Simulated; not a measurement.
# Al on the Si site in Si: how the atoms around it move

Al on the Si site in Si, a crystal with space group Fd3̄m: charge state −1, in a supercell of 64 atoms. The atoms were relaxed with PBE.

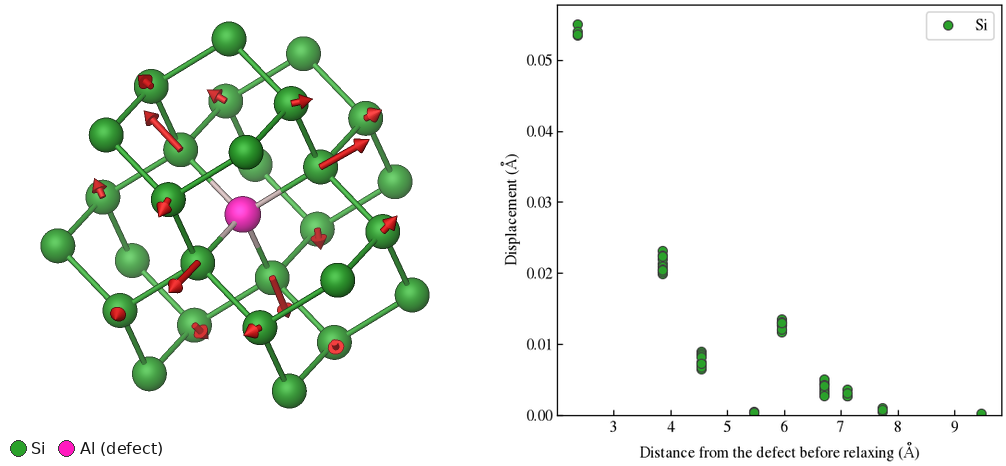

Left: the surroundings of the defect before relaxing, with arrows 27 times as long as the displacements. Right: how far each other atom moves.

The nearest neighbours of the Al atom are four Si. Their distance from it grows from 2.37 to 2.42 Å on average. The largest displacement of another atom is 0.06 Å; beyond 5.5 Å, half the shortest distance between a defect and its periodic image, no atom moves by more than 0.02 Å.

Measured cost: 19 s on 4 threads of Arm Neoverse V2, shared host (relaxation of atoms, PBE, AlSi63, 64 atoms, charge -1, k-mesh 1×1×1, cutoff 420 eV).
